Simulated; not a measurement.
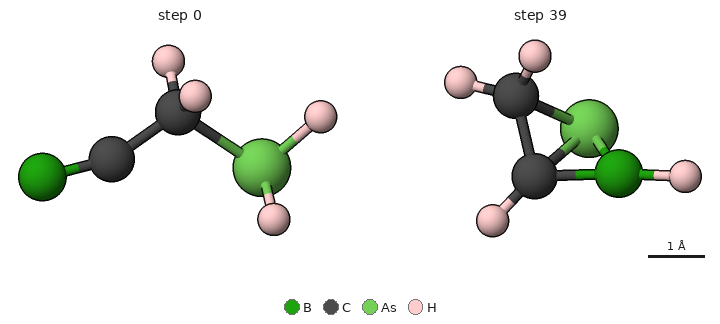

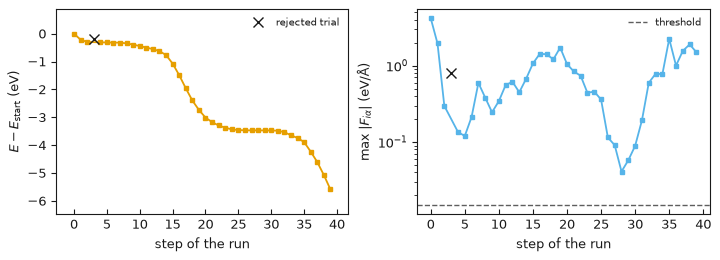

First and last geometry of a relaxation of C₂H₄AsB, with the history of the run. The picture is a ball-and-stick view, seen face on.

The run was meant to prepare an end point of a later path (inversion) calculation, from a guessed geometry; whether the relaxed structure still is that end point isn't judged here.

All numbers below come from an electronic-structure code, RKS PBE0-D4/def2-SVP. (no spin polarisation; force threshold 0.015 eV/Å; at most 40 steps)

Read the history and describe the run.

The relaxation stopped without meeting its thresholds, so the last structure isn't shown to be converged. It used up its limit of 40 steps. The largest move after the best rigid fit is that of the B atom, 3.88 Å. By element the largest moves are B 3.88 Å, H 2.54 Å, C 1.17 Å, As 1.08 Å. Some distances before and after: B–H 5.145 → 1.271 Å, As–B 4.108 → 2.006 Å, C–H 3.115 → 1.099 Å, As–H 1.507 → 2.920 Å. New bonds form: As–B (4.11 → 2.01 Å), B–H (5.15 → 1.27 Å), C–H (3.11 → 1.10 Å). Bonds break: As–H (1.50 → 2.86 Å), As–H (1.51 → 2.92 Å). Bond angles that change, for instance: B–C–C 156.9° → 102.1°, C–C–As 109.3° → 71.0°, As–C–H 109.0° → 117.3°. Among other motions, groups turn about C–C by about 125°. Over 38 accepted moves (39 points after the start) the energy falls by 5.588 eV. The largest force component goes from 4.2 to 1.5 eV/Å. The line search rejected the trial step at point 3 of the run, counted from 0. Cost: 4.9 min on 1 thread of Arm Neoverse N1, on a shared host, peak memory 0.2 GiB.

```
step  E − E(0), eV  largest force component, eV/Å      note
   0        0.0000                         4.1879          
   1       -0.2151                         1.9499          
   2       -0.2974                         0.2968          
   3       -0.1935                         0.8096  rejected
   4       -0.3115                         0.1356          
   5       -0.3156                         0.1198          
   6       -0.3210                         0.2127          
   7       -0.3224                         0.5939          
   8       -0.3486                         0.3811          
   9       -0.3931                         0.2452          
  10       -0.4439                         0.3430          
  12       -0.5529                         0.6144          
  13       -0.6271                         0.4478          
  15       -1.0719                         1.0666          
  16       -1.4878                         1.4248          
  18       -2.3975                         1.2067          
  19       -2.7361                         1.7223          
  21       -3.1742                         0.8378          
  22       -3.2948                         0.7381          
  24       -3.4350                         0.4570          
  25       -3.4583                         0.3603          
  27       -3.4701                         0.0910          
  28       -3.4708                         0.0411          
  30       -3.4736                         0.0891          
  31       -3.4821                         0.1926          
  33       -3.6460                         0.7822          
  34       -3.7440                         0.7733          
  36       -4.2326                         1.0004          
  37       -4.6067                         1.5596          
  39       -5.5883                         1.4951
```
